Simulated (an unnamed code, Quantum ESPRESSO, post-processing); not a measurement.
# Gate doping of 1T-SnCl2, 1 layer, part 5 of 7

Aim: where the induced charge goes and how the bands change when 1T-SnCl2, 1 layer is doped by a gate.

Quantum ESPRESSO 7.5; plane-wave DFT, LDA, GBRV ultrasoft pseudopotentials; geometry by the unnamed code with PAW datasets.

So far. Step 7 (Self-consistent run: charge -0.0187 e against a gate): The run needed 11 iterations to bring the estimated error under 1e-07 Ry. Step 8 (Density by pp.x): The density integrates to 28.019 electrons, as the 28.02 of the input ask.

## Step 13: Electrostatic potential

The vacuum level is read from the electrostatic potential (plot_num = 11), averaged over planes.

File g2.pot.in:

```
&inputpp
  prefix = 'g2'
  outdir = './out'
  filplot = 'g2.pot.dat'
  plot_num = 11
/
```

The run is started by

```
OMP_NUM_THREADS=1 mpirun -n 4 pp.x -in g2.pot.in > g2.pot.out
```

## Step 14: Bands along a path: charge -0.056 e against a gate

File g2.bands.in:

```
&control
  prefix = 'g2.bands'
  outdir = './out'
  pseudo_dir = './pseudo'
  calculation = 'bands'
  tefield = .true.
  dipfield = .true.
  gate = .true.
/
&system
  ibrav = 0
  nat = 3
  ntyp = 2
  ecutwfc = 40
  ecutrho = 200
  occupations = 'smearing'
  smearing = 'fd'
  degauss = 0.004
  edir = 3
  emaxpos = 0.221759
  eopreg = 0.01
  eamp = 0.0
  zgate = 0.233759
  block = .true.
  block_1 = 0.153152
  block_2 = 0.314365
  block_height = 2.0
  tot_charge = -0.056
  nbnd = 20
/
&electrons
  conv_thr = 1e-07
  mixing_beta = 0.4
  electron_maxstep = 120
  mixing_mode = 'local-TF'
/
ATOMIC_SPECIES
  Cl  35.4500  cl_lda_v1.4.uspp.F.UPF
  Sn  118.7100  sn_lda_v1.4.uspp.F.UPF
CELL_PARAMETERS angstrom
  4.29113253603930 -0.00000000000000 0.00000000000000
  -2.14556626801965 3.71622978721598 -0.00000000000000
  0.00000000000000 -0.00000000000000 24.81193167830000
ATOMIC_POSITIONS crystal
  Cl  0.666666666667 0.333333333333 0.439856463370
  Sn  0.000000000000 0.000000000000 0.500000522520
  Cl  0.333333333333 0.666666666667 0.560143014109
K_POINTS crystal_b
4
  0.0000000000 0.0000000000 0.0000000000 14
  0.5000000000 0.0000000000 0.0000000000 14
  0.3333333333 0.3333333333 0.0000000000 14
  0.0000000000 0.0000000000 0.0000000000 1
```

The run is started by

```
cp -r out/g2.save out/g2.bands.save
cp out/g2.xml out/g2.bands.xml
OMP_NUM_THREADS=1 mpirun -n 4 pw.x -nk 4 -in g2.bands.in > g2.bands.out
```

The log of the run:

```text
[banner, memory and clock lines left out]
Program PWSCF v.7.5 starts
[citation notice left out]

[...]
Message from routine setup:
[...]
bravais-lattice index     =            0
     lattice parameter (alat)  =       8.1091  a.u.
     unit-cell volume          =    2670.1254 (a.u.)^3
     number of atoms/cell      =            3
     number of atomic types    =            2
     number of electrons       =        28.06
     number of Kohn-Sham states=           20
     kinetic-energy cutoff     =      40.0000  Ry
     charge density cutoff     =     200.0000  Ry
     Exchange-correlation=  SLA  PZ   NOGX NOGC
                           (   1   1   0   0   0   0   0)

[...]
PseudoPot. # 1 for Cl read from file:
     ./pseudo/cl_lda_v1.4.uspp.F.UPF
     Pseudo is Ultrasoft + core correction, Zval =  7.0
     Generated by new atomic code, or converted to UPF format
     Using radial grid of  909 points,  6 beta functions with:
                l(1) =   0
                l(2) =   0
                l(3) =   1
                l(4) =   1
                l(5) =   2
                l(6) =   2
     Q(r) pseudized with  8 coefficients,  rinner =    1.300   1.300   1.300
                                                       1.300   1.300

     PseudoPot. # 2 for Sn read from file:
     ./pseudo/sn_lda_v1.4.uspp.F.UPF
     Pseudo is Ultrasoft + core correction, Zval = 14.0
     Generated by new atomic code, or converted to UPF format
     Using radial grid of  891 points,  6 beta functions with:
                l(1) =   0
                l(2) =   0
                l(3) =   1
                l(4) =   1
                l(5) =   2
                l(6) =   2
     Q(r) pseudized with  8 coefficients,  rinner =    1.350   1.350   1.350
                                                       1.350   1.350

     atomic species   valence    mass     pseudopotential
     Cl                7.00    35.45000     Cl( 1.00)
     Sn               14.00   118.71000     Sn( 1.00)

      6 Sym. Ops. (no inversion) found

                                    s                        frac. trans.

      isym =  1     identity

 cryst.   s( 1) = (     1          0          0      )
                  (     0          1          0      )
                  (     0          0          1      )

 cart.    s( 1) = (  1.0000000  0.0000000  0.0000000 )
                  (  0.0000000  1.0000000  0.0000000 )
                  (  0.0000000  0.0000000  1.0000000 )

      isym =  2     120 deg rotation - cryst. axis [0,0,1]

 cryst.   s( 2) = (     0          1          0      )
                  (    -1         -1          0      )
                  (     0          0          1      )

 cart.    s( 2) = ( -0.5000000 -0.8660254  0.0000000 )
                  (  0.8660254 -0.5000000  0.0000000 )
                  (  0.0000000  0.0000000  1.0000000 )

      isym =  3     120 deg rotation - cryst. axis [0,0,-1]

 cryst.   s( 3) = (    -1         -1          0      )
                  (     1          0          0      )
                  (     0          0          1      )

 cart.    s( 3) = ( -0.5000000  0.8660254  0.0000000 )
                  ( -0.8660254 -0.5000000  0.0000000 )
                  (  0.0000000  0.0000000  1.0000000 )

      isym =  4     inv. 180 deg rotation - cart. axis [1,0,0]

 cryst.   s( 4) = (    -1          0          0      )
                  (     1          1          0      )
                  (     0          0          1      )

 cart.    s( 4) = ( -1.0000000  0.0000000  0.0000000 )
                  (  0.0000000  1.0000000  0.0000000 )
                  (  0.0000000  0.0000000  1.0000000 )

      isym =  5     inv. 180 deg rotation - cryst. axis [0,1,0]

 cryst.   s( 5) = (     1          1          0      )
                  (     0         -1          0      )
                  (     0          0          1      )

 cart.    s( 5) = (  0.5000000  0.8660254  0.0000000 )
                  (  0.8660254 -0.5000000  0.0000000 )
                  (  0.0000000  0.0000000  1.0000000 )

      isym =  6     inv. 180 deg rotation - cryst. axis [1,1,0]

 cryst.   s( 6) = (     0         -1          0      )
                  (    -1          0          0      )
                  (     0          0          1      )

 cart.    s( 6) = (  0.5000000 -0.8660254  0.0000000 )
                  ( -0.8660254 -0.5000000  0.0000000 )
                  (  0.0000000  0.0000000  1.0000000 )

[...]
number of k points=    43  Fermi-Dirac smearing, width (Ry)=  0.0040
[...]
Dense  grid:   127687 G-vectors     FFT dimensions: (  40,  40, 216)

     Smooth grid:    91365 G-vectors     FFT dimensions: (  36,  36, 192)

     Adding charged plate to compensate the charge of the system - add_gatefield
     see PRB 89, 245406 (2014), works only for 2D systems perpendicular to z
                                i.e. 3rd lattice vector is (0,0,c)

        prefactor of the potential in [Ha a.u.]:    -0.006179
               position of the gate within cell:     0.23376
         ion-gate + gate-gate contribution to the total energy:    -3.134611
                         gate-gate contribution:     0.002704

        Adding potential to prevent charge spilling into region of the gate
        Potential is linearly increased and decreased within the first/last eopreg of block_size
        block_size =  0.16121 in units of unit cell length
        block_height =  2.00000 in Ry

     The potential is recalculated from file :
     ./out/g2.bands.save/charge-density

     negative rho (up, down):  2.891E-02 0.000E+00

     Adding external electric field

     Computed dipole along edir(3) :
        Elec. dipole         -1.4049 Ry au,         -3.5708 Debye
        Ion. dipole          -1.4072 Ry au,         -3.5767 Debye
        Dipole               -0.4858 Ry au,         -1.2349 Debye
        Dipole field         -0.0023 Ry au,

        Potential amp.        0.2123 Ry
        Total length         46.4189 bohr

     Starting wfcs are   17 randomized atomic wfcs +    3 random wfcs

     Band Structure Calculation
     Davidson diagonalization with overlap

     Computing kpt #:     1  of    11 on this pool

     Computing kpt #:     2  of    11 on this pool

     Computing kpt #:     3  of    11 on this pool

     Computing kpt #:     4  of    11 on this pool

     Computing kpt #:     5  of    11 on this pool

     Computing kpt #:     6  of    11 on this pool

     Computing kpt #:     7  of    11 on this pool

     Computing kpt #:     8  of    11 on this pool

     Computing kpt #:     9  of    11 on this pool

     Computing kpt #:    10  of    11 on this pool

     Computing kpt #:    11  of    11 on this pool

     ethr =  3.56E-10,  avg # of iterations = 62.8

     End of band structure calculation

          k = 0.0000 0.0000 0.0000 ( 11417 PWs)   bands (ev):

   -24.8429 -24.8429 -24.8422 -24.8338 -24.8338 -18.6526 -18.2109 -10.0712
    -6.5384  -6.5384  -6.3715  -6.3715  -6.1858  -5.3284  -2.3171  -0.5619
    -0.5619   2.0069   2.3992   2.7291

          k = 0.0357 0.0206 0.0000 ( 11409 PWs)   bands (ev):

   -24.8431 -24.8428 -24.8421 -24.8339 -24.8338 -18.6491 -18.2092 -10.0774
    -6.5832  -6.5608  -6.3810  -6.3585  -6.1826  -5.3001  -2.2842  -0.5831
    -0.5496   2.0328   2.4110   2.7411

[...]
```

Numbers from this step:

| Quantity | Value |
| --- | --- |
| valence top, on the run's zero | -4.531 eV |
| conduction bottom, on the run's zero | -2.317 eV |
| gap by band count | 2.213 eV |

Band numbers count within the set of bands kept for display. Electronic bands along the path, in eV, zero at the Fermi level; # counts the bands kept:

```tsv
point	#4	#5	#6	#7	#8	#9	#10	#11
Γ	-4.23	-4.23	-4.04	-3.18	-0.17	1.58	1.58	4.15
M	-4.70	-4.15	-4.05	-2.77	0.80	2.34	2.47	4.39
K	-5.18	-4.13	-4.06	-2.39	1.95	1.95	2.14	5.43
Γ	-4.23	-4.23	-4.04	-3.18	-0.17	1.58	1.58	4.15
```

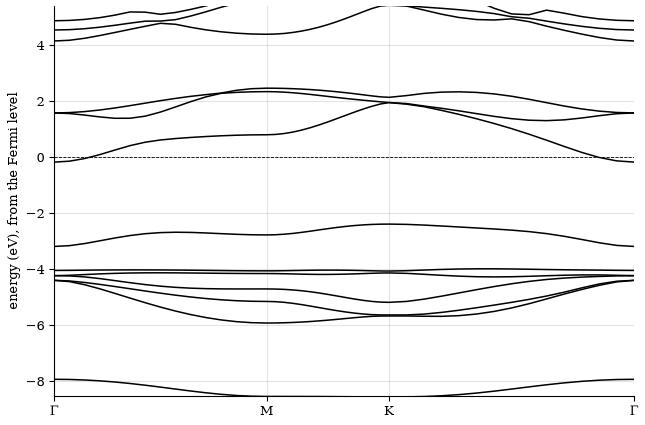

Electronic bands along the path.

An edge by band count lies at the Fermi level or within reach of the smearing, so that band is partly filled.

Along this path the valence top lies at K and the conduction bottom at Γ.

## Step 15: Induced charge

The planar mean by z:

```tsv
z (Å)	planar mean (e/Å³)
6	-1.7e-7
7	-3.7e-6
8	1.1e-5
9	4.4e-4
10	0.00188
11	0.00116
12	-3.0e-4
13	9.0e-5
14	2.1e-4
15	-6.6e-5
16	-4.3e-6
17	4.1e-7
18	9.8e-8
```

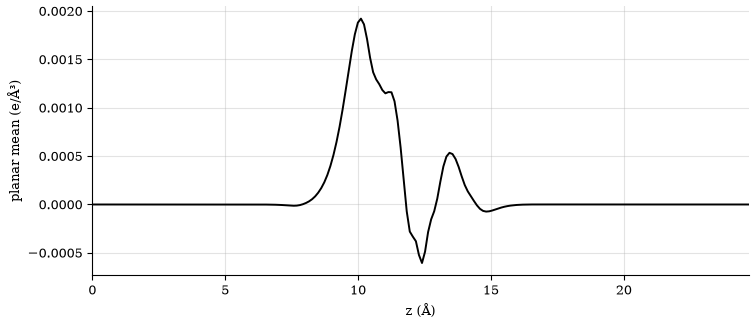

Planar mean, plotted against z.

Running integral, electrons below z against z:

```tsv
z (Å)	running integral, electrons below z (e/Å²)
5.0	0
7.5	-5.8e-6
10.0	0.00140
12.5	0.00320
15.0	0.00354
17.5	0.00351
20.0	0.00351
22.5	0.00351
```

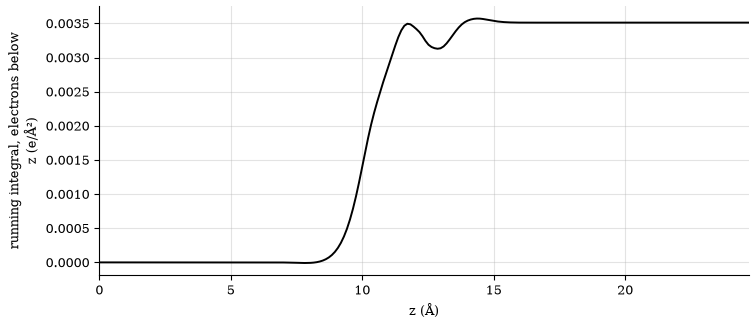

Running integral, electrons below z against z.

## Step 16: Ground state: charge -0.1121 e against a gate

File g3.in:

```
&control
  prefix = 'g3'
  outdir = './out'
  pseudo_dir = './pseudo'
  calculation = 'scf'
  tprnfor = .true.
  tefield = .true.
  dipfield = .true.
  gate = .true.
/
&system
  ibrav = 0
  nat = 3
  ntyp = 2
  ecutwfc = 40
  ecutrho = 200
  occupations = 'smearing'
  smearing = 'fd'
  degauss = 0.004
  edir = 3
  emaxpos = 0.221759
  eopreg = 0.01
  eamp = 0.0
  zgate = 0.233759
  block = .true.
  block_1 = 0.153152
  block_2 = 0.314365
  block_height = 2.0
  tot_charge = -0.1121
  nbnd = 20
/
&electrons
  conv_thr = 1e-07
  mixing_beta = 0.4
  electron_maxstep = 120
  mixing_mode = 'local-TF'
  startingpot = 'file'
/
ATOMIC_SPECIES
  Cl  35.4500  cl_lda_v1.4.uspp.F.UPF
  Sn  118.7100  sn_lda_v1.4.uspp.F.UPF
CELL_PARAMETERS angstrom
  4.29113253603930 -0.00000000000000 0.00000000000000
  -2.14556626801965 3.71622978721598 -0.00000000000000
  0.00000000000000 -0.00000000000000 24.81193167830000
ATOMIC_POSITIONS crystal
  Cl  0.666666666667 0.333333333333 0.439856463370
  Sn  0.000000000000 0.000000000000 0.500000522520
  Cl  0.333333333333 0.666666666667 0.560143014109
K_POINTS automatic
  12 12 1 0 0 0
```

The run is started by

```
cp -r out/g2.save out/g3.save
OMP_NUM_THREADS=1 mpirun -n 4 pw.x -nk 4 -in g3.in > g3.out
```

The log of the run:

```text
[banner, memory and clock lines left out]
Program PWSCF v.7.5 starts
[...]
Message from routine setup:
[...]
number of electrons       =        28.11
     number of Kohn-Sham states=           20
     kinetic-energy cutoff     =      40.0000  Ry
     charge density cutoff     =     200.0000  Ry
[...]
number of k points=    19  Fermi-Dirac smearing, width (Ry)=  0.0040
[...]
Dense  grid:   127687 G-vectors     FFT dimensions: (  40,  40, 216)
[...]
The initial density is read from file :
[...]
negative rho (up, down):  2.897E-02 0.000E+00
[...]
Starting wfcs are   17 randomized atomic wfcs +    3 random wfcs
[...]
negative rho (up, down):  3.026E-02 0.000E+00
[...]
estimated scf accuracy    <       0.03899046 Ry
[...]
negative rho (up, down):  3.633E-02 0.000E+00
[...]
estimated scf accuracy    <       0.02247157 Ry
[...]
negative rho (up, down):  3.845E-02 0.000E+00
[...]
estimated scf accuracy    <       0.00176718 Ry
[...]
negative rho (up, down):  3.772E-02 0.000E+00
[...]
estimated scf accuracy    <       0.00032241 Ry
[...]
negative rho (up, down):  3.544E-02 0.000E+00
[...]
estimated scf accuracy    <       0.00015556 Ry
[...]
negative rho (up, down):  3.407E-02 0.000E+00
[...]
estimated scf accuracy    <       0.00008881 Ry
[...]
negative rho (up, down):  3.165E-02 0.000E+00
[...]
estimated scf accuracy    <       0.00006725 Ry
[...]
negative rho (up, down):  3.045E-02 0.000E+00
[...]
estimated scf accuracy    <       0.00003215 Ry
[...]
negative rho (up, down):  3.030E-02 0.000E+00
[...]
estimated scf accuracy    <       0.00001288 Ry
[...]
negative rho (up, down):  2.940E-02 0.000E+00
[...]
estimated scf accuracy    <       0.00000451 Ry
[...]
negative rho (up, down):  2.929E-02 0.000E+00
[...]
estimated scf accuracy    <       0.00000104 Ry
[...]
negative rho (up, down):  2.900E-02 0.000E+00
[...]
Total length         46.4189 bohr
[...]
estimated scf accuracy    <       0.00000040 Ry
[...]
negative rho (up, down):  2.893E-02 0.000E+00
[...]
Computed dipole along edir(3) :
[...]
Dipole               -0.9611 Ry au,         -2.4430 Debye
        Dipole field         -0.0045 Ry au,
        Potential amp.        0.4199 Ry
        Total length         46.4189 bohr
[...]
the Fermi energy is    -1.7269 ev
!    total energy              =    -231.07154958 Ry
     estimated scf accuracy    <       0.00000008 Ry
     smearing contrib. (-TS)   =      -0.00025096 Ry
     internal energy E=F+TS    =    -231.07129862 Ry
[...]
one-electron contribution =   -1030.99062531 Ry
     hartree contribution      =     522.59633444 Ry
     xc contribution           =     -61.06097105 Ry
     ewald contribution        =     344.64359053 Ry
     electric field correction =       0.00434759 Ry
     gate field correction     =      -6.26397482 Ry
     convergence has been achieved in  13 iterations
     negative rho (up, down):  2.893E-02 0.000E+00
[...]
Total force =     0.022706     Total SCF correction =     0.001681
[...]
```

Numbers from this step:

```
Fermi energy : -1.727 eV
```

## Step 17: Density by pp.x

File g3.rho.in:

```
&inputpp
  prefix = 'g3'
  outdir = './out'
  filplot = 'g3.rho.dat'
  plot_num = 0
/
```

The run is started by

```
OMP_NUM_THREADS=1 mpirun -n 4 pp.x -in g3.rho.in > g3.rho.out
```

Read from the output:

| Quantity | Value |
| --- | --- |
| electrons by integration | 28.11 e |

## Step 18: Potential by pp.x

File g3.pot.in:

```
&inputpp
  prefix = 'g3'
  outdir = './out'
  filplot = 'g3.pot.dat'
  plot_num = 11
/
```

The run is started by

```
OMP_NUM_THREADS=1 mpirun -n 4 pp.x -in g3.pot.in > g3.pot.out
```

Each curve counts from the Fermi level of its own run.

The potential energy (1.2×10¹³ electrons per cm²) oscillates, so the rows of the table below give means over windows of 2.5 Å about each position, cut where the curve ends. Its maxima inside the range that stand out by 2 % of the span (Å: eV): 5.3: 32.0, 11.5: -3.41, 13.3: -3.39. Its minima: 10.9: -8.06, 12.4: -9.30, 13.9: -8.02.

The runs together. Potential energy against z; means over each step:

```tsv
z (Å)	1.2×10¹³ electrons per cm² (eV)	3.5×10¹³ electrons per cm² (eV)	7.0×10¹³ electrons per cm² (eV)
0.0	4.80	4.73	4.61
2.5	4.80	4.73	4.61
5.0	29.8	29.3	28.5
7.5	19.7	18.4	16.5
10.0	0.420	0.0644	-0.465
12.5	-5.95	-6.06	-6.22
15.0	1.44	1.37	1.25
17.5	4.80	4.73	4.60
20.0	4.80	4.73	4.61
22.5	4.80	4.73	4.61
```

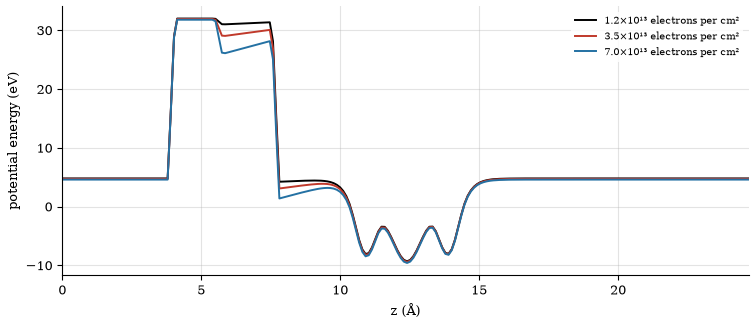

Potential energy against z.

[end of part 5 of 7]

[Logs are printed without paths, hosts, clocks, repeated set-up lines and the standing remarks that a program may print on its own settings, such as how far it seeks lower states.]

[Hosts, paths, dates, database ids (printed as entryN), source tags and the programs' standing remarks are cut or masked in the printed files.]

[Maps of the electrostatic potential energy from the unnamed code leave out the sawtooth potential of an applied field or a dipole correction, so their vacuum need not be flat; planar profiles and work functions include it.]
